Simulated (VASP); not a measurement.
# AgF: band edges, masses and strain, part 2 of 2

Aim: the gap of AgF, the masses at its band edges and their response to strain. The cell is generated by rule, not measured, and may not be a known phase.

VASP 6.6.1, plane waves and PAW; the level of theory is named at each step.

So far. Step 3 (Bands on a dense mesh): Of the bands kept, 4 cross the Fermi level on this path.

The structure was built from a prototype and need not be the compound's stable phase.

## 4. Bands with spin-orbit coupling

This step: PBE, spin-orbit coupling; plane waves and PAW (Ag, F); invented cell (VASP 6.6.1).

Spin-orbit coupling can split and shift the band edges, more so for heavy elements, so the bands are solved again with spinors.

Input file INCAR:

```
SYSTEM = AgF
PREC = Accurate
ENCUT = 520
EDIFF = 1E-06
NELM = 100
ISMEAR = 0
SIGMA = 0.02
LREAL = .FALSE.
ALGO = Normal
GGA = PE
LNONCOLLINEAR = .TRUE.
MAGMOM = 0 0 0 0 0 0
NBANDS = 30
GGA_COMPAT = .FALSE.
LASPH = .TRUE.
LSORBIT = .TRUE.
LMAXMIX = 4
LORBIT = 11
LWAVE = .FALSE.
LCHARG = .FALSE.
KPAR = 4
ISIF = 2
```

Input file POSCAR:

```
AgF
1.0
    3.0068400000      0.0000000000      0.0000000000
    0.0000000000      3.0068400000      0.0000000000
    0.0000000000      0.0000000000      3.0068400000
Ag F
1 1
Direct
    0.0000000000      0.0000000000      0.0000000000
    0.5000000000      0.5000000000      0.5000000000
```

Input file KPOINTS:

```
Automatic mesh
0
Gamma
10 10 10
0 0 0
```

Input file KPOINTS_OPT:

```
Line mode
16
Line-mode
Reciprocal
  0.00000000   0.00000000   0.00000000 GAMMA
  0.00000000   0.50000000   0.00000000 X

  0.00000000   0.50000000   0.00000000 X
  0.50000000   0.50000000   0.00000000 M

  0.50000000   0.50000000   0.00000000 M
  0.00000000   0.00000000   0.00000000 GAMMA

  0.00000000   0.00000000   0.00000000 GAMMA
  0.50000000   0.50000000   0.50000000 R

  0.50000000   0.50000000   0.50000000 R
  0.00000000   0.50000000   0.00000000 X

  0.50000000   0.50000000   0.00000000 M
  0.50000000   0.50000000   0.50000000 R
```

Potentials, in the order of the species: Ag and F (PBE family, release 64).

Started as:

```console
> mpirun -np 4 vasp_ncl
```

The program printed:

```text
[... set-up lines as in an earlier step ...]
 entering main loop
       N       E                     dE             d eps       ncg     rms          rms(c)
DAV:   1     0.130261675647E+03    0.13026E+03   -0.94530E+03  3368   0.118E+03
DAV:   2    -0.139409097218E+01   -0.13166E+03   -0.12291E+03  3768   0.308E+02
DAV:   3    -0.731047950778E+01   -0.59164E+01   -0.58633E+01  3860   0.670E+01
DAV:   4    -0.734208951967E+01   -0.31610E-01   -0.31605E-01  3648   0.515E+00
DAV:   5    -0.734229085731E+01   -0.20134E-03   -0.20134E-03  3762   0.419E-01    0.622E+00
DAV:   6    -0.645336909470E+01    0.88892E+00   -0.23180E+00  3706   0.216E+01    0.485E+00
DAV:   7    -0.640107172900E+01    0.52297E-01   -0.31012E-01  3480   0.790E+00    0.262E+00
DAV:   8    -0.639033041786E+01    0.10741E-01   -0.11593E-01  3558   0.340E+00    0.667E-01
DAV:   9    -0.638614082191E+01    0.41896E-02   -0.63435E-03  4194   0.129E+00    0.166E-01
DAV:  10    -0.638615863457E+01   -0.17813E-04   -0.16686E-03  3492   0.378E-01    0.622E-02
DAV:  11    -0.638616815811E+01   -0.95235E-05   -0.10525E-05  3690   0.327E-02    0.310E-02
DAV:  12    -0.638617836197E+01   -0.10204E-04   -0.58789E-06  3460   0.259E-02    0.556E-03
DAV:  13    -0.638617822881E+01    0.13316E-06   -0.34671E-07  2108   0.725E-03
   1 F= -.63861782E+01 E0= -.63861015E+01  d E =-.153373E-03  mag=    -0.0000    -0.0000    -0.0000
 Start KPOINTS_OPT (optional k-point list driver)
k-point batch [1-56\96]
       N       E                     dE             ncg
DAV:   1     0.698647266253E+04   -0.13318E+05     3368
DAV:   2    -0.256711828992E+03   -0.72432E+04     3788
DAV:   3    -0.571923930476E+03   -0.31521E+03     3826
DAV:   4    -0.573598865913E+03   -0.16749E+01     3612
DAV:   5    -0.573610645457E+03   -0.11780E-01     3768
DAV:   6    -0.573610798960E+03   -0.15350E-03     3618
DAV:   7    -0.573610801368E+03   -0.24079E-05     3070
DAV:   8    -0.573610801526E+03   -0.15829E-06     2270
k-point batch [57-96\96]
       N       E                     dE             ncg
DAV:   1     0.689289818226E+04   -0.26548E+05     2424
DAV:   2     0.177424157403E+04   -0.51187E+04     2702
DAV:   3     0.154972610532E+04   -0.22452E+03     2670
DAV:   4     0.154853162648E+04   -0.11945E+01     2646
DAV:   5     0.154852333785E+04   -0.82886E-02     2664
DAV:   6     0.154852323164E+04   -0.10622E-03     2622
DAV:   7     0.154852323000E+04   -0.16331E-05     2070
DAV:   8     0.154852322987E+04   -0.12968E-06     1644
```

The job ended after 52 s (4 MPI ranks of AMD EPYC 7R43, shared host; peak memory 1 GiB; 3.4 min of CPU time).

From OUTCAR (step 4):

```text
The static configuration has the point symmetry O_h .

 Found     56 irreducible k-points:

   k-points           NKPTS =     56   k-points in BZ     NKDIM =     56   number of bands    NBANDS=     30

   NELECT =      18.0000    total number of electrons

 E-fermi :   3.6867

 k-point     1 :       0.0000    0.0000    0.0000
  band No.  band energies     occupation
    ...
     16       2.7175      1.00000
     17       3.0448      1.00000
     18       3.0448      1.00000
     19       3.0833      1.00000
     20       3.0833      1.00000
     21      19.8387      0.00000
     22      19.8387      0.00000
     23      20.3101      0.00000
     24      20.3101      0.00000
     25      20.3101      0.00000
    ...

 k-point     2 :       0.1000    0.0000    0.0000
  band No.  band energies     occupation
    ...
     16       2.7936      1.00000
     17       3.0884      1.00000
     18       3.0884      1.00000
     19       3.5775      1.00000
     20       3.5775      1.00000
     21      18.0977      0.00000
     22      18.0977      0.00000
     23      20.1169      0.00000
     24      20.1169      0.00000
     25      20.2593      0.00000
    ...

  Total        0.3091937      0.3091937      0.3091937      0.0000000      0.0000000     -0.0000000
  in kB       18.2225946     18.2225946     18.2225946      0.0000000      0.0000000     -0.0000000
  external PRESSURE =      18.2225946 kB  Pullay stress =       0.0000000 kB

 POSITION                                       TOTAL-FORCE (eV/Angst)
 -----------------------------------------------------------------------------------
      0.00000      0.00000      0.00000         0.000000      0.000000      0.000000
      1.50342      1.50342      1.50342         0.000000      0.000000      0.000000
 -----------------------------------------------------------------------------------
    total drift:                                0.000000     -0.000000     -0.000000

  FREE ENERGIE OF THE ION-ELECTRON SYSTEM (eV)
  ---------------------------------------------------
  free  energy   TOTEN  =        -6.3861782288 eV

  energy  without entropy=       -6.3860248555  energy(sigma->0) =       -6.38610154

 Spin-Orbit-Coupling matrix elements
 Ion:    1  E_soc:     -0.0405338
 Ion:    2  E_soc:     -0.0006577

 total charge
# of ion       s       p       d       tot
------------------------------------------
    1        0.172   0.126   9.374   9.671
    2        1.747   4.262   0.000   6.009
--------------------------------------------------
tot          1.918   4.388   9.374  15.680

 magnetization (x)
# of ion       s       p       d       tot
------------------------------------------
    1       -0.000   0.000   0.000  -0.000
    2        0.000   0.000   0.000   0.000
--------------------------------------------------
tot         -0.000   0.000   0.000  -0.000

 magnetization (y)
# of ion       s       p       d       tot
------------------------------------------
    1       -0.000   0.000   0.000  -0.000
    2        0.000   0.000   0.000   0.000
--------------------------------------------------
tot         -0.000   0.000   0.000  -0.000

 magnetization (z)
# of ion       s       p       d       tot
------------------------------------------
    1        0.000   0.000  -0.000   0.000
    2        0.000  -0.000   0.000  -0.000
--------------------------------------------------
tot          0.000  -0.000  -0.000   0.000

[... 7 parts as in an earlier step ...]

[... 5 further parts left out ...]
```

LASPH is switched on together with spin-orbit coupling, so the change from the scalar run holds both.

Numbers from this step:

| Quantity | Value |
| --- | --- |
| SCF cycles | 13 |
| bands | 30 |
| irreducible k-points | 56 |
| free energy (TOTEN) | -6.386 eV |
| energy at zero smearing | -6.386 eV |
| Fermi energy | 3.687 eV |
| pressure | 1.822 GPa |

The spin moment in the PAW sphere vanishes on all atoms.

On-site spin-orbit energy by atom:

```
atom  on-site spin-orbit energy (eV)
 Ag1                         -0.0405
  F2                         -0.0007
```

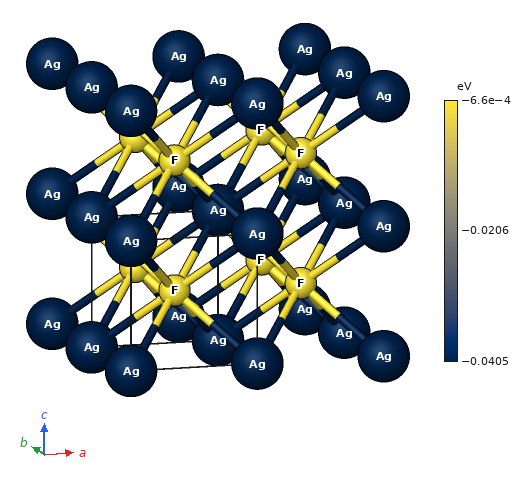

Atoms coloured by on-site spin-orbit energy. 2×2×2 cells are drawn. Some periodic images of atoms are drawn too.

The electronic bands at the labelled points (eV, zero at the Fermi level; # counts the bands kept):

```
    point    #11    #12    #13    #14    #15    #16    #17    #18
        Γ  -0.97  -0.97  -0.97  -0.97  -0.64  -0.64  -0.60  -0.60
        X  -0.82  -0.82  -0.31  -0.31  -0.19  -0.19   5.19   5.19
        M  -1.44  -1.44  -1.27  -1.27  -0.34  -0.34   6.51   6.51
        Γ  -0.97  -0.97  -0.97  -0.97  -0.64  -0.64  -0.60  -0.60
        R   0.01   0.01   0.01   0.01   0.05   0.05   7.87   7.87
        X  -0.82  -0.82  -0.31  -0.31  -0.19  -0.19   5.19   5.19
jump to M  -1.44  -1.44  -1.27  -1.27  -0.34  -0.34   6.51   6.51
        R   0.01   0.01   0.01   0.01   0.05   0.05   7.87   7.87
```

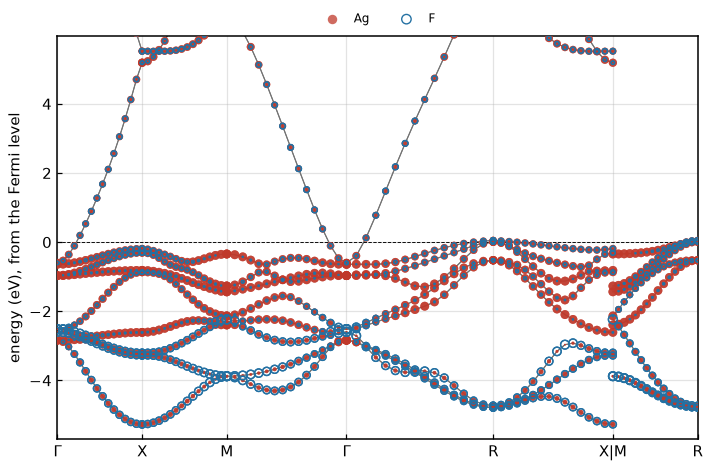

Electronic bands along the path; dots are coloured as in the legend, and their area grows with the weight.

## 5. Orbitals for bands with HSE06

This step: PBE; plane waves and PAW (Ag, F); invented cell (VASP 6.6.1).

The hybrid starts from PBE orbitals, which saves many expensive cycles.

Input file INCAR:

```
SYSTEM = AgF
PREC = Accurate
ENCUT = 520
EDIFF = 1E-05
NELM = 100
ISMEAR = 0
SIGMA = 0.02
LREAL = .FALSE.
ALGO = Normal
GGA = PE
NBANDS = 15
LORBIT = 11
LWAVE = .TRUE.
LCHARG = .FALSE.
KPAR = 4
```

POSCAR is that of step 4.

Input file KPOINTS:

```
Automatic mesh
0
Gamma
6 6 6
0 0 0
```

Started as:

```console
> mpirun -np 4 vasp_std
```

The program printed:

```text
[... set-up lines as in an earlier step ...]
 entering main loop
       N       E                     dE             d eps       ncg     rms          rms(c)
DAV:   1     0.988813811534E+02    0.98881E+02   -0.98270E+03   616   0.117E+03
DAV:   2    -0.482161843227E+01   -0.10370E+03   -0.96641E+02   691   0.270E+02
DAV:   3    -0.731243077339E+01   -0.24908E+01   -0.24863E+01   691   0.440E+01
DAV:   4    -0.732096264713E+01   -0.85319E-02   -0.85317E-02   719   0.274E+00
DAV:   5    -0.732101809361E+01   -0.55446E-04   -0.55447E-04   705   0.226E-01    0.613E+00
DAV:   6    -0.645294312132E+01    0.86807E+00   -0.26009E+00   635   0.211E+01    0.487E+00
DAV:   7    -0.638200552099E+01    0.70938E-01   -0.21981E-01   614   0.720E+00    0.258E+00
DAV:   8    -0.636900239845E+01    0.13003E-01   -0.94073E-02   628   0.317E+00    0.720E-01
DAV:   9    -0.636644319666E+01    0.25592E-02   -0.66938E-03   684   0.114E+00    0.638E-02
DAV:  10    -0.636652259551E+01   -0.79399E-04   -0.26212E-04   642   0.158E-01    0.191E-02
DAV:  11    -0.636652894432E+01   -0.63488E-05   -0.29683E-06   440   0.179E-02
   1 F= -.63665289E+01 E0= -.63664575E+01  d E =-.142858E-03
 writing wavefunctions
```

Wall time 3.4 s (4 MPI ranks); peak memory 0.41 GiB.

From OUTCAR (step 5):

```text
   k-points           NKPTS =     20   k-points in BZ     NKDIM =     20   number of bands    NBANDS=     15

   NELECT =      18.0000    total number of electrons

 E-fermi :   3.6130

 k-point     1 :       0.0000    0.0000    0.0000
  band No.  band energies     occupation
    ...
      6       1.1414      2.00000
      7       2.8212      2.00000
      8       2.8212      2.00000
      9       2.8212      2.00000
     10       3.0870      2.00000
     11      20.2991      0.00000
     12      20.2991      0.00000
     13      20.2991      0.00000
     14      20.3132      0.00000
     15      20.3132      0.00000

  Total        0.3373219      0.3373219      0.3373219      0.0000000     -0.0000000      0.0000000
  in kB       19.8803591     19.8803591     19.8803591      0.0000000     -0.0000000      0.0000000
  external PRESSURE =      19.8803591 kB  Pullay stress =       0.0000000 kB

  FREE ENERGIE OF THE ION-ELECTRON SYSTEM (eV)
  ---------------------------------------------------
  free  energy   TOTEN  =        -6.3665289443 eV

  energy  without entropy=       -6.3663860868  energy(sigma->0) =       -6.36645752

[... 7 parts as in an earlier step ...]

[... 10 further parts left out ...]
```

The k-mesh is coarse for a metal.

This step gave:

| Quantity | Value |
| --- | --- |
| SCF cycles | 11 |
| bands | 15 |
| irreducible k-points | 20 |
| free energy (TOTEN) | -6.367 eV |
| energy at zero smearing | -6.366 eV |
| Fermi energy | 3.613 eV |
| pressure | 1.988 GPa |

The run ends at a pressure of 1.99 GPa.

## 6. Bands with HSE06

This step: HSE06; plane waves and PAW (Ag, F); invented cell (VASP 6.6.1).

A quarter of screened exact exchange corrects much of the semilocal gap error; its cost forces a coarser mesh.

Input file INCAR:

```
SYSTEM = AgF
PREC = Accurate
ENCUT = 520
EDIFF = 1E-06
NELM = 100
ISMEAR = 0
SIGMA = 0.02
LREAL = .FALSE.
ALGO = Normal
LHFCALC = .TRUE.
AEXX = 0.25
GGA = PE
HFSCREEN = 0.2
LASPH = .TRUE.
NBANDS = 15
PRECFOCK = Fast
LORBIT = 11
LWAVE = .FALSE.
LCHARG = .FALSE.
KPAR = 4
ISIF = 2
```

POSCAR is that of step 5.

KPOINTS is that of step 5.

Edit KPOINTS_OPT of step 4 so:

```diff
@@ -1,3 +1,3 @@
 Line mode
-16
+8
 Line-mode
```

The run starts from files that an earlier step left in the folder.

Started as:

```console
> mpirun -np 4 vasp_std
```

The program printed:

```text
[banner, memory and clock lines left out]
running    4 mpi-ranks, on    1 nodes
 distrk:  each k-point on    1 cores,    4 groups
 distr:  one band on    1 cores,    1 groups

 POSCAR found type information on POSCAR AgF
 POSCAR found :  2 types and       2 ions
 LDA part: xc-table for (Slater+PW92), standard interpolation
 found WAVECAR, reading the header
 POSCAR, INCAR and KPOINTS ok, starting setup
 FFT: planning ... GRIDC
 FFT: planning ... GRID_SOFT
 FFT: planning ... GRID
 reading WAVECAR
 the WAVECAR file was read successfully
 initial charge from wavefunction
 entering main loop
       N       E                     dE             d eps       ncg     rms          rms(c)
DAV:   1    -0.819218759836E+01   -0.81922E+01   -0.22676E-01   600   0.586E+00    0.103E+00
DAV:   2    -0.818480322854E+01    0.73844E-02   -0.49749E-02   607   0.211E+00    0.525E-01
DAV:   3    -0.818192411111E+01    0.28791E-02   -0.10455E-02   642   0.106E+00    0.379E-01
DAV:   4    -0.818174993794E+01    0.17417E-03   -0.88513E-04   621   0.408E-01    0.263E-01
DAV:   5    -0.818163388987E+01    0.11605E-03   -0.25160E-04   607   0.186E-01    0.162E-01
DAV:   6    -0.818160085908E+01    0.33031E-04   -0.20086E-05   628   0.648E-02    0.949E-02
DAV:   7    -0.818159029604E+01    0.10563E-04   -0.75352E-06   649   0.416E-02    0.567E-02
DAV:   8    -0.818158817112E+01    0.21249E-05   -0.39725E-06   628   0.236E-02    0.354E-02
DAV:   9    -0.818158754496E+01    0.62616E-06   -0.89993E-07   356   0.121E-02
   1 F= -.81815875E+01 E0= -.81815875E+01  d E =-.423025E-28
 Start KPOINTS_OPT (optional k-point list driver)
k-point batch [1-20\48]
       N       E                     dE             ncg
DAV:   1     0.181180059611E+04   -0.90443E+04      624
DAV:   2    -0.729700787223E+03   -0.25415E+04      684
DAV:   3    -0.810006435983E+03   -0.80306E+02      705
DAV:   4    -0.810762166496E+03   -0.75573E+00      782
DAV:   5    -0.810764386362E+03   -0.22199E-02      775
DAV:   6    -0.810764398959E+03   -0.12597E-04      732
DAV:   7    -0.810764399066E+03   -0.10705E-06      566
[...]
k-point batch [41-48\48]
       N       E                     dE             ncg
DAV:   1     0.101027750579E+05   -0.61549E+04      264
DAV:   2     0.913415330206E+04   -0.96862E+03      261
DAV:   3     0.910495679268E+04   -0.29197E+02      254
DAV:   4     0.910469803379E+04   -0.25876E+00      324
DAV:   5     0.910469718351E+04   -0.85029E-03      310
DAV:   6     0.910469717907E+04   -0.44336E-05      296
DAV:   7     0.910469717904E+04   -0.32622E-07      225
```

Elapsed: 13 min, on 4 MPI ranks; peak memory 0.95 GiB; 52 min of CPU time.

Parts of OUTCAR (step 6):

```text
   k-points           NKPTS =     20   k-points in BZ     NKDIM =    216   number of bands    NBANDS=     15

   NELECT =      18.0000    total number of electrons

  exchange ACFDT corr.  =         0.00000000  see jH, gK, PRB 81, 115126

 E-fermi :   2.3652

 k-point     1 :       0.0000    0.0000    0.0000
  band No.  band energies     occupation
    ...
      5      -0.3381      2.00000
      6      -0.3381      2.00000
      7       1.2792      2.00000
      8       1.2792      2.00000
      9       1.2792      2.00000
     10       3.5704      0.00000
     11      21.0428      0.00000
     12      21.0428      0.00000
     13      21.4369      0.00000
     14      21.4369      0.00000
    ...

  Total        0.0767729      0.0767729      0.0767729      0.0000000      0.0000000     -0.0000000
  in kB        4.5246745      4.5246745      4.5246745      0.0000000      0.0000000     -0.0000000
  external PRESSURE =       4.5246745 kB  Pullay stress =       0.0000000 kB

 POSITION                                       TOTAL-FORCE (eV/Angst)
 -----------------------------------------------------------------------------------
      0.00000      0.00000      0.00000         0.000000      0.000000      0.000000
      1.50342      1.50342      1.50342         0.000000      0.000000      0.000000
 -----------------------------------------------------------------------------------
    total drift:                                0.000007      0.000007      0.000007

  FREE ENERGIE OF THE ION-ELECTRON SYSTEM (eV)
  ---------------------------------------------------
  free  energy   TOTEN  =        -8.1815875450 eV

  energy  without entropy=       -8.1815875450  energy(sigma->0) =       -8.18158754

[... 7 parts as in an earlier step ...]

[... 9 further parts left out ...]
```

The PAW data sets were made with PBE, which is usual practice but a small mismatch for other functionals.

This step gave:

| Item | Value |
| --- | --- |
| SCF cycles | 9 |
| free energy (TOTEN) | -8.182 eV |
| Fermi energy | 2.365 eV |
| pressure | 0.4525 GPa |
| metallic | no |
| least gap on mesh and path | 1.355 eV |
| least direct gap on mesh and path | 2.291 eV |
| valence top at k | 0.5, 0.5, 0.5 |
| conduction bottom at k | 0, 0, 0 |
| least direct gap at k | 0, 0, 0 |

Electronic bands along the path, in eV, zero at the valence-band top; v1 is the highest filled band, c1 the lowest empty one:

```
    point     v4     v3     v2     v1     c1     c2
        Γ  -2.55  -0.94  -0.94  -0.94   1.36  18.83
        X  -0.87  -0.73  -0.24  -0.24   7.25   7.80
        M  -2.14  -1.47  -1.47  -0.32   8.79  11.27
        Γ  -2.55  -0.94  -0.94  -0.94   1.36  18.83
        R  -0.28   0.00   0.00   0.00  10.44  10.44
        X  -0.87  -0.73  -0.24  -0.24   7.25   7.80
jump to M  -2.14  -1.47  -1.47  -0.32   8.79  11.27
        R  -0.28   0.00   0.00   0.00  10.44  10.44
```

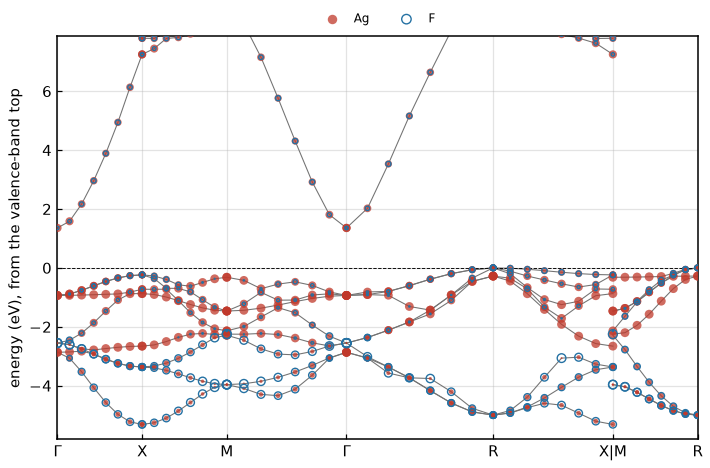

Electronic bands along the path; dots are coloured as in the legend, and their area grows with the weight.

## 7. Summary of results

```yaml
gap_pbe: none
gap_with_spin_orbit_coupling: none
gap_hse06_without_spin_orbit_coupling: 1.36 eV
```

**Reading.** At this level the bands overlap or touch. HSE06, on a coarser mesh, gives 1.36 eV, a gap that the semilocal functional misses. Masses were not obtained, since there is no gap at this level. The strain response was not obtained, since there is no gap at this level.

[Lines on the potential files, build, host, timing and source positions are cut from VASP's logs without a mark.]

[Logs are printed without paths, hosts, clocks, repeated set-up lines and the standing remarks that a program may print on its own settings, such as how far it seeks lower states.]

[Hosts, paths, dates, database ids (printed as entryN), source tags and the programs' standing remarks are cut or masked in the printed files.]

[In band tables of VASP the shares of atoms and orbitals are scaled to a sum of 1 inside the atoms' spheres.]
